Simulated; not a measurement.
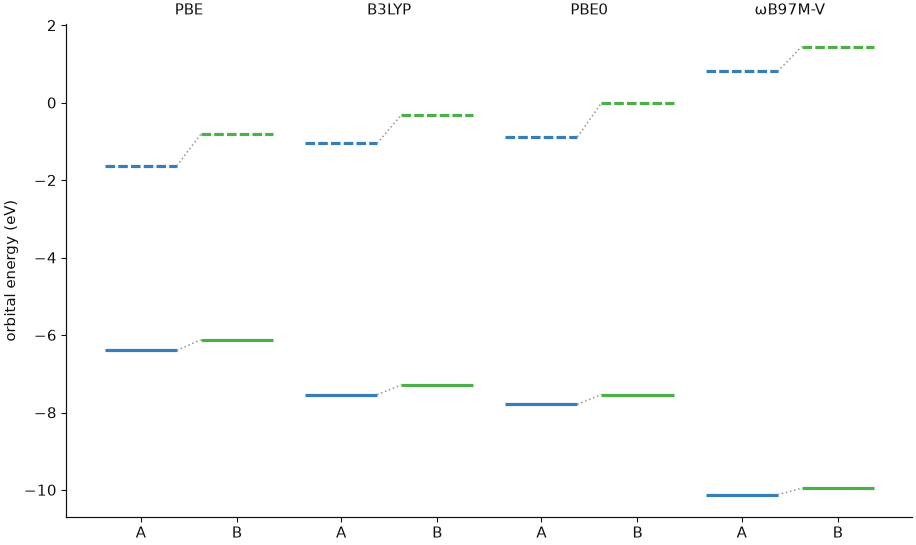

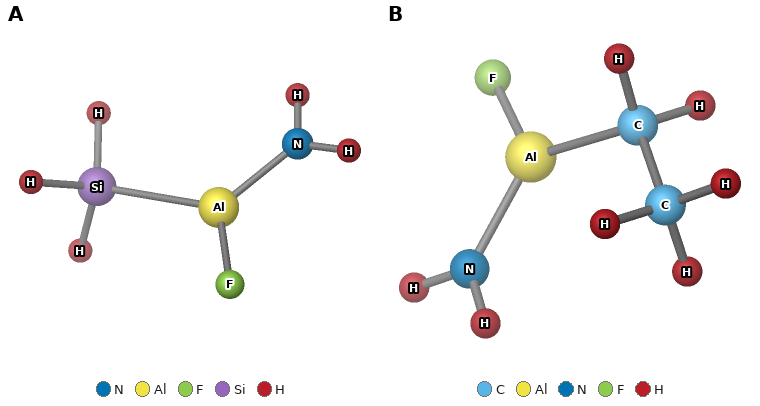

One change: A, AlSiNH₅F (SMILES [NH2][Al]([F])[SiH3]), becomes B, C₂H₇AlFN (SMILES C[CH2][Al]([NH2])[F]). SiH₃ on Al is replaced by C₂H₅. HOMO (solid) and LUMO (dashed) computed in def2-TZVPP at PBE0-D4/def2-TZVP geometries, both minima by their frequencies, gas phase. Empty levels above zero depend strongly on the basis.

What does the change do to HOMO and LUMO?

Answer. PBE: the HOMO rises by 0.28 eV, the LUMO rises by 0.82 eV, and the separation goes from 4.77 to 5.30 eV. B3LYP: the HOMO rises by 0.25 eV, the LUMO rises by 0.73 eV, and the separation goes from 6.49 to 6.97 eV. PBE0: the HOMO rises by 0.26 eV, the LUMO rises by 0.87 eV, and the separation goes from 6.91 to 7.53 eV. ωB97M-V: the HOMO rises by 0.17 eV, the LUMO rises by 0.64 eV, and the separation goes from 10.93 to 11.40 eV.

Do the functionals agree on the effect?

Answer. They agree on the direction for both levels; the HOMO shift lies between 0.17 and 0.28 eV and the LUMO shift between 0.64 and 0.87 eV, while the separations themselves differ by up to 6.2 eV between functionals.

Note: one conformer of each flexible molecule.
